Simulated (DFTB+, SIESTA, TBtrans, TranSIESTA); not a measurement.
# Transport through 1,3-benzenedithiolate between two C chains, part 2 of 4

Which level of theory is enough for the transmission of 1,3-benzenedithiolate between two C chains? The current runs along the third cell vector; the first and last atoms are layers of the leads.

SIESTA 5.4.2, TranSIESTA 5.4.2, TBtrans 5.4.2, DFTB+ 25.1 with libNEGF and DFTB+ 25.1; PBE, numerical atomic orbitals (DZP), PseudoDojo norm-conserving files converted to PSML; other levels are named step by step (the session's first sound run).

So far. Step 2 (The electrode): SIESTA lists orbital radii in bohr. The longest on the lead's atoms, 5.44 bohr, is 2.88 Å, so two such orbitals overlap up to 5.75 Å; the nearest atoms of layers two apart are 8.96 Å apart. The projectors of the pseudopotentials let the Hamiltonian reach a little farther than the overlap.

### Step 3. The junction at zero bias, case PBE, DZP

This step: PBE, numerical atomic orbitals (DZP), PseudoDojo norm-conserving files converted to PSML; open system by non-equilibrium Green functions (TranSIESTA 5.4.2).

Now the junction itself. A periodic cycle gives a start, then the density is found from Green functions with open boundaries, summed on a complex contour that starts below the deepest valence shell.

Input file DEV.fdf:

```
SystemLabel DEV
NumberOfAtoms 28
NumberOfSpecies 3
%block ChemicalSpeciesLabel
  1 6 C
  2 16 S
  3 1 H
%endblock ChemicalSpeciesLabel
LatticeConstant 1.0 Ang
%block LatticeVectors
  17.144562 0.000000 0.000000
  0.000000 9.000000 0.000000
  0.000000 0.000000 26.031878
%endblock LatticeVectors
AtomicCoordinatesFormat Ang
%block AtomicCoordinatesAndAtomicSpecies
  8.572281 4.500000 0.640000 1
  8.572281 4.500000 1.920000 1
  8.572281 4.500000 3.200000 1
  8.572281 4.500000 4.480000 1
  8.572281 4.500000 5.760000 1
  8.572281 4.500000 7.040000 1
  8.572281 4.500000 8.320000 1
  8.572281 4.500000 9.600000 1
  9.837731 5.517463 10.252613 2
  12.665041 5.517060 10.872468 3
  10.712440 5.504317 11.802863 1
  12.109577 5.510895 11.807769 1
  8.928865 5.525812 13.015932 3
  10.015659 5.508406 13.015936 1
  12.807427 5.513282 13.015949 1
  13.894562 5.520674 13.015954 3
  12.109567 5.510908 14.224122 1
  10.712430 5.504330 14.229016 1
  12.665022 5.517083 15.159428 3
  9.837706 5.517490 15.779257 2
  8.572281 4.500000 16.431878 1
  8.572281 4.500000 17.711878 1
  8.572281 4.500000 18.991878 1
  8.572281 4.500000 20.271878 1
  8.572281 4.500000 21.551878 1
  8.572281 4.500000 22.831878 1
  8.572281 4.500000 24.111878 1
  8.572281 4.500000 25.391878 1
%endblock AtomicCoordinatesAndAtomicSpecies
XC.Functional GGA
XC.Authors PBE
PAO.BasisSize DZP
PAO.EnergyShift 0.01 Ry
PAO.SplitNorm 0.15
Mesh.Cutoff 250 Ry
ElectronicTemperature 300 K
Spin non-polarized
MaxSCFIterations 200
SCF.MustConverge true
SCF.DM.Tolerance 0.002
SCF.H.Tolerance 0.03 eV
TS.SCF.DM.Tolerance 0.0001
TS.SCF.H.Tolerance 2.205e-04 Ry
SCF.Mixer.Method Pulay
SCF.Mixer.Weight 0.1
SCF.Mixer.History 10
WriteMullikenPop 1
%block kgrid.MonkhorstPack
  1 0 0 0.0
  0 1 0 0.0
  0 0 6 0.0
%endblock kgrid.MonkhorstPack
%block TS.Elecs
  Left
  Right
%endblock TS.Elecs
%block TS.Elec.Left
  HS ELEC.TSHS
  chemical-potential Left
  semi-inf-direction -A3
  electrode-position 1
  bulk true
  Eta 0.0001 eV
  Out-of-core true
  tbt.Out-of-core false
%endblock TS.Elec.Left
%block TS.Elec.Right
  HS ELEC.TSHS
  chemical-potential Right
  semi-inf-direction +A3
  electrode-position end -1
  bulk true
  Eta 0.0001 eV
  Out-of-core true
  tbt.Out-of-core false
%endblock TS.Elec.Right
%block TS.ChemPots
  Left
  Right
%endblock TS.ChemPots
%block TS.ChemPot.Left
  mu V/2
  contour.eq
    begin
      C-Left
      T-Left
    end
%endblock TS.ChemPot.Left
%block TS.Contour.C-Left
  part circle
  from -40.0 eV + V/2 to -10 kT + V/2
  points 25
  method g-legendre
%endblock TS.Contour.C-Left
%block TS.Contour.T-Left
  part tail
  from prev to inf
  points 10
  method g-fermi
%endblock TS.Contour.T-Left
%block TS.ChemPot.Right
  mu -V/2
  contour.eq
    begin
      C-Right
      T-Right
    end
%endblock TS.ChemPot.Right
%block TS.Contour.C-Right
  part circle
  from -40.0 eV - V/2 to -10 kT - V/2
  points 25
  method g-legendre
%endblock TS.Contour.C-Right
%block TS.Contour.T-Right
  part tail
  from prev to inf
  points 10
  method g-fermi
%endblock TS.Contour.T-Right
TS.Elecs.Neglect.Principal true
TS.Contours.Eq.Pole 2.5 eV
%block TS.Contours.nEq
  neq
%endblock TS.Contours.nEq
%block TS.Contour.nEq.neq
  part line
  from -|V|/2 - 5 kT to |V|/2 + 5 kT
  delta 0.02 eV
  method mid-rule
%endblock TS.Contour.nEq.neq
Diag.ParallelOverK true
SaveElectrostaticPotential true
DM.UseSaveDM true
SolutionMethod transiesta
TS.Voltage 0 eV
TS.SCF.dQ.Converge false
TS.Contours.nEq.Eta 0.005 eV
```

The run is started by

```sh
$ OMP_NUM_THREADS=1 siesta DEV.fdf > dzp.scf0.out
```

The log of the run:

```text
[set-up: chosen lines alone; mixer, timer, moment and ruler lines and repeats of a warning are left out throughout]
                           *  WELCOME TO SIESTA  *
reinit: Reading from file DEV.fdf
reinit: System Label: DEV
# WARNING: This information might be incomplete!
siesta: System type = chain
initatomlists: Number of atoms, orbitals, and projectors:     28   332   232
redata: Spin configuration                          = none
redata: Mesh Cutoff                                 =   250.0000 Ry
redata: Max. number of SCF Iter                     =      200
Total number of electrons:   104.000000
siesta: k-grid: Number of k-points = 4
ts: Voltage                                         =    0.0000 Volts
ts: Electronic temperature                          =  300.000000 K
ts: Solution method                                 =    BTD
ts:           >> Electrodes <<
ts: >> Left
ts:   Semi-infinite direction for electrode         = negative wrt. E3
ts:   Chemical shift                                =    0.000000 eV
ts:   Electronic temperature                        =  300.000000 K
ts:   Bulk H, S in electrode region                 =    T
ts: >> Right
ts:   Semi-infinite direction for electrode         = positive wrt. E3
ts:   Chemical shift                                =    0.000000 eV
ts:   Electronic temperature                        =  300.000000 K
ts:   Bulk H, S in electrode region                 =    T
ts:            >> Residual contour <<
ts:    Number of poles                              =   16
ts:          >> Equilibrium contour <<
 Left principal cell is perfect!
 Right principal cell is perfect!
Attempting to read DM, EDM from TSDE file... Failed...
Attempting to read DM from file... Failed...
transiesta: Initialization run using siesta
InitMesh: MESH = 180 x 90 x 250 = 4050000
InitMesh: Mesh cutoff (required, used) =   250.000   254.901 Ry
[...]
iscf     Eharris(eV)        E_KS(eV)     FreeEng(eV)     dDmax    Ef(eV) dHmax(eV)
   scf:    1    -4200.207432    -4217.086211    -4217.129135  1.934250 -5.749960 15.160265
   scf:    2    -4235.921546    -4234.062111    -4234.065194  0.306828 -5.942892  6.782254
   scf:    3    -4236.065066    -4235.164543    -4235.167799  0.014143 -5.767694  4.961124
   scf:    4    -4237.667896    -4236.740193    -4236.744717  0.050597 -5.230256  1.819615
   scf:    5    -4237.107004    -4236.986870    -4236.994908  0.035317 -4.888107  1.046492
   scf:    6    -4237.124814    -4237.084521    -4237.098156  0.013713 -4.705946  0.448326
   scf:    7    -4237.104748    -4237.099857    -4237.114782  0.004842 -4.675286  0.099477
   scf:    8    -4237.099504    -4237.100786    -4237.115642  0.002662 -4.677727  0.127257
   scf:    9    -4237.102539    -4237.101999    -4237.116867  0.001195 -4.676380  0.042167
   scf:   10    -4237.102455    -4237.102289    -4237.117355  0.001729 -4.681592  0.007598
SCF Convergence by DM+H criterion
max |DM_out - DM_in|         :     0.0017293852
max |H_out - H_in|      (eV) :     0.0075983266
SCF cycle converged after 10 iterations
[...]
*  WELCOME TO TRANSIESTA  *
[...]
transiesta: Charge distribution, target =    104.00000
Total charge                  [Q]  :    104.00000
Device                        [D]  :     54.33647
Left                          [E1] :    22.47148
Left                 / device [C1] :     1.56173
Right                         [E2] :    22.47157
Right                / device [C2] :     1.56173
Other                         [O]  :      1.59702
Excess charge                [dQ]  :  9.94760E-14
ts-q:         D        E1        C1        E2        C2         dQ
ts-q:    54.542    22.471     1.535    22.472     1.534  0.151E+00
[...]
iscf     Eharris(eV)        E_KS(eV)     FreeEng(eV)     dDmax    Ef(eV) dHmax(eV)
ts-scf:    1    -5471.140502    -5469.605923    -5469.605923  0.166986 -4.681592  1.498781
ts-q:    54.096    22.471     1.436    22.472     1.445 -0.483E+00
ts-scf:    2    -5449.106297    -5459.952969    -5459.952969  0.212825 -4.681592  3.030010
ts-q:    54.325    22.471     1.561    22.472     1.559 -0.145E-01
ts-scf:    3    -5475.673438    -5468.030633    -5468.030633  0.170551 -4.681592  0.249833
ts-q:    54.290    22.471     1.551    22.472     1.555 -0.636E-01
ts-scf:    4    -5466.125780    -5467.088572    -5467.088572  0.033816 -4.681592  0.399409
ts-q:    54.309    22.471     1.569    22.472     1.554 -0.278E-01
ts-scf:    5    -5468.047839    -5467.569929    -5467.569929  0.025320 -4.681592  0.391137
ts-q:    54.316    22.471     1.564    22.472     1.564 -0.163E-01
ts-scf:    6    -5467.909427    -5467.741020    -5467.741020  0.015255 -4.681592  0.119442
ts-q:    54.326    22.471     1.567    22.472     1.567 -0.533E-03
ts-scf:    7    -5468.170539    -5467.955370    -5467.955370  0.007071 -4.681592  0.020087
ts-q:    54.320    22.471     1.564    22.472     1.564 -0.112E-01
ts-scf:    8    -5467.573155    -5467.765099    -5467.765099  0.004601 -4.681592  0.061655
ts-q:    54.337    22.471     1.572    22.472     1.571  0.197E-01
ts-scf:    9    -5468.857089    -5468.310735    -5468.310735  0.010895 -4.681592  0.159165
ts-q:    54.327    22.471     1.566    22.472     1.566 -0.263E-03
ts-scf:   10    -5467.619958    -5467.966986    -5467.966986  0.006793 -4.681592  0.020625
ts-q:    54.321    22.471     1.564    22.472     1.564 -0.103E-01
ts-scf:   11    -5467.633028    -5467.800729    -5467.800729  0.003483 -4.681592  0.050858
ts-q:    54.326    22.471     1.566    22.472     1.566 -0.191E-02
ts-scf:   12    -5468.086016    -5467.942983    -5467.942983  0.002889 -4.681592  0.008514
ts-q:    54.325    22.471     1.566    22.472     1.566 -0.315E-02
ts-scf:   13    -5467.901310    -5467.922220    -5467.922220  0.000423 -4.681592  0.000952
ts-q:    54.325    22.471     1.566    22.472     1.566 -0.316E-02
ts-scf:   14    -5467.920745    -5467.921483    -5467.921483  0.000053 -4.681592  0.000260
SCF Convergence by DM+H criterion
max |DM_out - DM_in|         :     0.0000531770
max |H_out - H_in|      (eV) :     0.0002599748
     Q(TS) - Q(dev)          :    -0.0031590507
SCF cycle converged after 14 iterations
[...]
siesta: E_KS(eV) =            -4237.1706
[...]
Max    3.270125    constrained
[...]
Max    3.270125    constrained
[...]
transiesta: Charge distribution, target =    104.00000
Total charge                  [Q]  :    103.99684
Device                        [D]  :     54.32531
Left                          [E1] :    22.47148
Left                 / device [C1] :     1.56575
Right                         [E2] :    22.47157
Right                / device [C2] :     1.56571
Other                         [O]  :      1.59702
Excess charge                [dQ]  : -3.15905E-03
[...]
siesta: Final energy (eV):
siesta:  Band Struct. =   -1328.873519
siesta:       Kinetic =    2685.025840
siesta:       Hartree =    8275.511064
siesta:         Edftu =       0.000000
siesta:       Eso     =       0.000000
siesta:    Ext. field =       0.000000
siesta:         Exch. =   -1348.603191
siesta:         Corr. =    -124.018936
siesta:     Bulk bias =       0.000000
siesta:   Exch.-corr. =   -1472.622127
siesta:  Ion-electron =  -18976.588639
siesta:       Ion-ion =    5251.503303
siesta:       Ekinion =       0.000000
siesta: D3 dispersion =       0.000000
siesta:         Total =   -4237.170559
ts:         E-dN  =       0.000000
ts:     Band Stru =    -735.008549
ts:       Kinetic =    1392.707872
ts:      Ion-elec =  -18915.021595
ts:         Total =   -5467.921483
siesta:         Fermi =      -4.681592
siesta: Atomic forces (eV/Ang):
siesta:      1   -0.000061   -0.000112    1.678932
siesta:      2   -0.002558   -0.001004   -1.702301
siesta:      3    0.002389    0.001546    1.777907
siesta:      4    0.024101    0.009334   -1.828610
siesta:      5   -0.046467   -0.045947    1.746349
siesta:      6   -0.233155   -0.118509   -1.564933
siesta:      7   -0.544340   -0.027835    0.260086
siesta:      8    1.298014   -0.043833    3.270125
siesta:      9    0.907324    1.351933   -1.693364
siesta:     10    0.300663   -0.089218   -0.750607
siesta:     11   -1.892426   -1.148589    0.342841
siesta:     12    0.410084   -0.030012   -0.600718
siesta:     13   -0.792237   -0.073369   -0.000003
siesta:     14   -0.055952    0.008659    0.000046
siesta:     15   -0.358479    0.342103   -0.000046
siesta:     16    0.759045    0.007894    0.000001
siesta:     17    0.410050   -0.030006    0.600748
siesta:     18   -1.892403   -1.148625   -0.342881
siesta:     19    0.300662   -0.089209    0.750626
siesta:     20    0.907247    1.351987    1.693333
siesta:     21    1.298039   -0.043848   -3.270094
siesta:     22   -0.544337   -0.027828   -0.260201
siesta:     23   -0.233167   -0.118526    1.564428
siesta:     24   -0.046466   -0.045943   -1.746452
siesta:     25    0.024101    0.009332    1.828423
siesta:     26    0.002391    0.001547   -1.777662
siesta:     27   -0.002557   -0.001003    1.702583
siesta:     28   -0.000062   -0.000112   -1.678549
siesta: ----------------------------------------
siesta:    Tot   -0.000559    0.000806    0.000007
[...]
WARNING: BASIS_ENTHALPY and BASIS_HARRIS_ENTHALPY files are deprecated. They will be removed in future releases.
[...]
Mulliken Atomic Populations:
Atom #   charge [q] valence [e]  Species
     1    -0.003501    4.003501  C
     2    -0.004719    4.004719  C
     3    -0.004886    4.004886  C
     4    -0.008733    4.008733  C
     5    -0.016741    4.016741  C
     6    -0.014287    4.014287  C
     7     0.022796    3.977204  C
     8    -0.148402    4.148402  C
     9     0.124915    5.875085  S
    10    -0.220958    1.220958  H
    11     0.089012    3.910988  C
    12     0.200224    3.799776  C
    13    -0.218206    1.218206  H
    14     0.156926    3.843074  C
    15     0.247168    3.752832  C
    16    -0.212143    1.212143  H
    17     0.200224    3.799776  C
    18     0.089013    3.910987  C
    19    -0.220957    1.220957  H
    20     0.124914    5.875086  S
    21    -0.148396    4.148396  C
    22     0.022834    3.977166  C
    23    -0.014325    4.014325  C
    24    -0.016729    4.016729  C
    25    -0.008778    4.008778  C
    26    -0.004872    4.004872  C
    27    -0.004756    4.004756  C
    28    -0.003476    4.003476  C
--------------------
 Total     0.003159
[...]
dhscf: Vacuum level (max, mean) =    0.061141   -0.161698 eV
[...]
InitMesh               1       0.031       0.031     0.03
[...]
Job completed
Job completed
```

Run time: 1.8 min. Hardware: 1 MPI rank of Intel Xeon Platinum 8488C (Sapphire Rapids), shared host; peak memory 0.71 GiB.

This step gave:

```
orbitals                         : 332
excess charge of the open region : -0.00316 e
```

The open region is not held to a fixed charge; it ends 0.0032 electron under neutrality, which is small. The largest force on an atom between the electrode layers and over 3 Å from them is 2.3 eV/Å, so this geometry lies well off its minimum at this level.

### Step 4. Transmission at zero bias, case PBE, DZP

This step: PBE, numerical atomic orbitals (DZP), PseudoDojo norm-conserving files converted to PSML; open system by non-equilibrium Green functions (TBtrans 5.4.2).

T(E) comes from the Green function of the saved Hamiltonian with both leads attached, energy by energy.

Input file TBT.fdf:

```
TS.Voltage 0 eV
%block TBT.k
  1 0 0 0.0
  0 1 0 0.0
  0 0 1 0.0
%endblock TBT.k
%block TBT.Contour.line
  from -2.0125 eV to 2.0125 eV
  delta 0.025 eV
  method mid-rule
%endblock TBT.Contour.line
TBT.T.Bulk true
TBT.DOS.Gf true
TBT.T.Eig 3
TBT.Elecs.Eta 0.0001 eV
TBT.DOS.A true
TBT.Current.Orb true
%include DEV.fdf
```

The run is started by

```sh
$ OMP_NUM_THREADS=1 tbtrans TBT.fdf > dzp.tbt0.out
```

The log of the run:

```text
[set-up: chosen lines alone; mixer, timer, moment and ruler lines and repeats of a warning are left out throughout]
                           *  WELCOME TO TBtrans  *
reinit: Reading from file TBT.fdf
reinit: System Label: DEV
tbt: Number of transport k-points = 1
tbt: Electronic temperature (reference)             =  300.0000 K
tbt: No applied bias
tbt:           >> Electrodes <<
tbt: >> Left
tbt:   Chemical shift                               =    0.000000 eV
tbt:   Electronic temperature                       =  300.000000 K
tbt:   Electrode self-energy imaginary Eta          =  0.1000E-03 eV
tbt: >> Right
tbt:   Chemical shift                               =    0.000000 eV
tbt:   Electronic temperature                       =  300.000000 K
tbt:   Electrode self-energy imaginary Eta          =  0.1000E-03 eV
ts:              >> TBtrans contour <<
 Left principal cell is perfect!
 Right principal cell is perfect!
Region (16): [A]-device
  [ 7 -- 22 ]
  [ 1 -- 6 ]
  [ 7 -- 14 ]
  [ 23 -- 28 ]
Region (3): [TRI] device region
tbt: [memory] sum of electrode and sparse: 2.170 MB
tbt: Estimated file size of DEV.TBT.nc: 14.861 MB
[...]
Currents (ensure entire Fermi function window):
Left -> Right, V [V] / I [A]:  0.00000     V /  0.00000     A
Left -> Right, V [V] / P [W]:  0.00000     V /  0.00000     W
```

Wall time 15 s (1 MPI rank); peak memory 0.2 GiB.

Numbers from this step:

* transmission at the Fermi level: 0.006771
* open channels of the lead: 2.000
* conductance: 0.006898 G₀
* thermopower: 30.65 μV/K

One spin. Transmission against energy, zero at the Fermi level:

```tsv
energy (eV)	transmission
-2.0000	0.325
-1.7500	0.274
-1.5000	0.231
-1.2500	0.196
-1.0000	0.151
-0.7500	0.0945
-0.5000	0.0463
-0.2500	0.0187
0.0000	0.00677
0.2500	0.00240
0.5000	9.4e-4
0.7500	5.1e-4
1.0000	5.6e-4
1.2500	0.00115
1.5000	0.00301
1.7500	0.00904
2.0000	0.0336
```

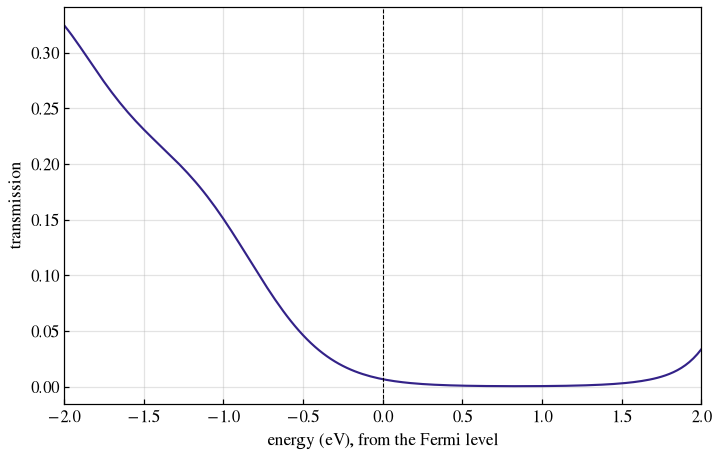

Transmission against energy.

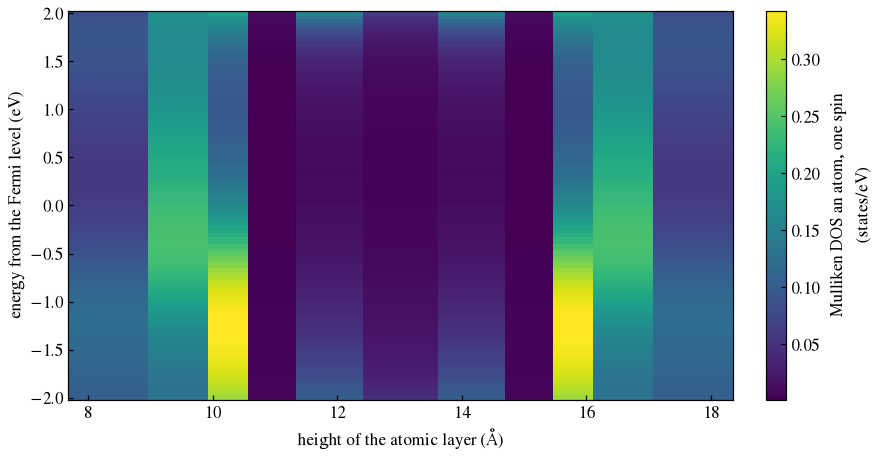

Mulliken DOS an atom, one spin over height of the atomic layer and energy from the Fermi level.

One spin. The open channels of the lead stays at 2.00 for energy from -2 to 2 eV.

One spin; device region. The density of states, device by energy, zero at the Fermi level; read off at these points:

```tsv
energy (eV)	density of states, device (states/eV)
-2.00	1.66
-1.75	1.58
-1.50	1.54
-1.25	1.53
-1.00	1.50
-0.75	1.43
-0.50	1.29
-0.25	1.13
0.00	0.987
0.25	0.885
0.50	0.819
0.75	0.786
1.00	0.786
1.25	0.825
1.50	0.929
1.75	1.17
2.00	1.76
```

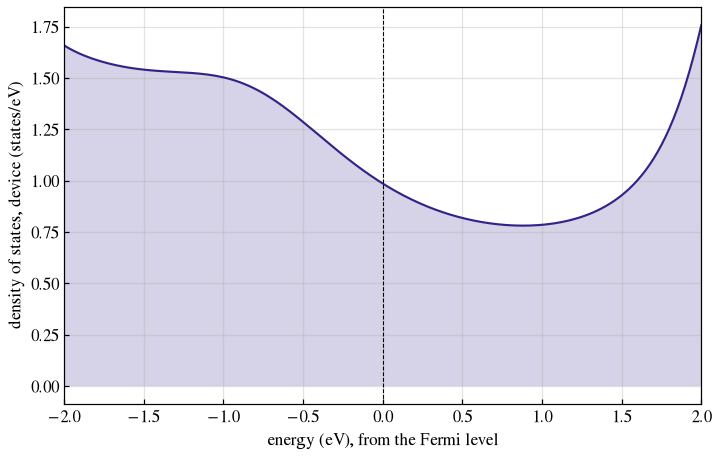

Density of states, device against energy.

Eigenchannel transmission against energy, zero at the Fermi level:

```tsv
energy (eV)	channel 1	channel 2
-2.000	0.251	0.0732
-1.800	0.200	0.0840
-1.600	0.174	0.0727
-1.400	0.168	0.0491
-1.200	0.158	0.0296
-1.000	0.134	0.0171
-0.800	0.0962	0.00961
-0.600	0.0581	0.00527
-0.400	0.0301	0.00276
-0.200	0.0140	0.00132
0.000	0.00625	5.2e-4
0.200	0.00281	1.3e-4
0.400	0.00133	6.7e-6
0.600	6.8e-4	1.7e-5
0.800	4.0e-4	9.1e-5
1.000	3.2e-4	2.4e-4
1.200	5.6e-4	4.1e-4
1.400	0.00131	7.1e-4
1.600	0.00325	0.00134
1.800	0.00913	0.00240
2.000	0.0299	0.00371
```

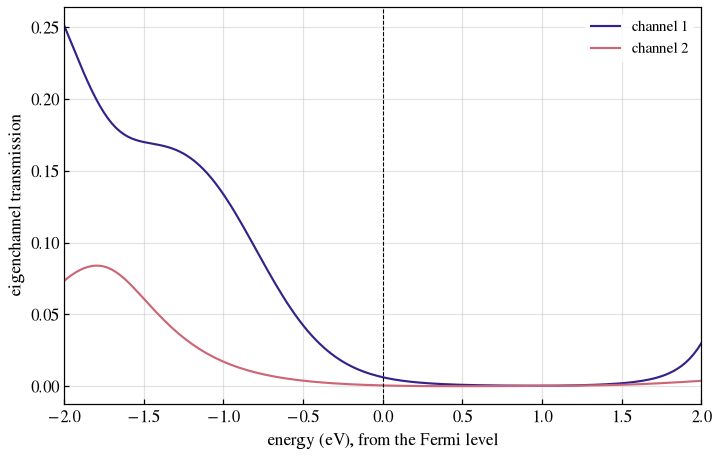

Eigenchannel transmission, plotted against energy.

The conductance is 0.00690 G0. The largest eigenchannels at the Fermi level pass 0.0062 and 5.2e-4. The thermopower is positive, since T(E) falls through the Fermi level. By hand: With G0 = 2e²/h = 77.48 µS, G = 0.00690 × 77.48 µS = 0.534 µS, a resistance of 1.87 MΩ. Mott's formula S = −(π²k²T/3e) d ln T/dE has the factor 7.33 µV/K × eV at 300 K; T(−0.05 eV) = 0.008334 and T(+0.05 eV) = 0.005496 give a slope of -4.16 per eV and S ≈ 30.5 µV/K, against 30.6 from the full integral.

### Step 5. The junction at zero bias, case basis SZP

This step: PBE, numerical atomic orbitals (SZP), PseudoDojo norm-conserving files converted to PSML; open system by non-equilibrium Green functions (TranSIESTA 5.4.2).

Changed here: basis SZP. A smaller basis is cheaper as a rule and a larger one more complete; the conductance shows what that is worth. The electrode was run again at this level first.

DEV.fdf, as its differences from that of step 3:

```diff
@@ -47,3 +47,3 @@
 XC.Authors PBE
-PAO.BasisSize DZP
+PAO.BasisSize SZP
 PAO.EnergyShift 0.01 Ry
```

The run is started by

```sh
$ OMP_NUM_THREADS=1 siesta DEV.fdf > szp.scf0.out
```

The log of the run:

```text
[...]
initatomlists: Number of atoms, orbitals, and projectors:     28   232   232
siesta: k-grid: Number of k-points = 4
ts: Voltage                                         =    0.0000 Volts
Attempting to read DM, EDM from TSDE file... Failed...
Attempting to read DM from file... Failed...
InitMesh: MESH = 180 x 90 x 250 = 4050000
[...]
iscf     Eharris(eV)        E_KS(eV)     FreeEng(eV)     dDmax    Ef(eV) dHmax(eV)
[...]
ts-scf:    8    -5361.617846    -5361.600786    -5361.600786  0.000693 -6.739678  0.005641
[...]
ts-q:    54.715    22.993     1.098    22.993     1.098  0.715E-02
ts-scf:   11    -5361.595847    -5361.598777    -5361.598777  0.000031 -6.739678  0.001392
[...]
SCF Convergence by DM+H criterion
max |DM_out - DM_in|         :     0.0000310333
max |H_out - H_in|      (eV) :     0.0013917696
     Q(TS) - Q(dev)          :     0.0071466753
SCF cycle converged after 11 iterations
Total charge                  [Q]  :    104.00715
Excess charge                [dQ]  :  7.14668E-03
siesta:         Total =   -4209.957632
siesta:         Fermi =      -6.739678
dhscf: Vacuum level (max, mean) =    0.188438   -0.321359 eV
Job completed
```

It took 99 s on 1 MPI rank; peak memory 0.68 GiB.

This step gave:

```
orbitals                         : 232
excess charge of the open region : 0.00715 e
```

The open region is not held to a fixed charge; it ends 0.0072 electron over neutrality, which is small. The largest force on an atom between the electrode layers and over 3 Å from them is 3.6 eV/Å, so this geometry lies far from its minimum at this level.

(Continued in part 3 of 4.)

[Logs are printed without paths, hosts, clocks, repeated set-up lines and the standing remarks that a program may print on its own settings, such as how far it seeks lower states.]

[Hosts, paths, dates, database ids (printed as entryN), source tags and the programs' standing remarks are cut or masked in the printed files.]

[The hand estimate by Mott's formula is printed only where it lies within 25 % of the full integral.]
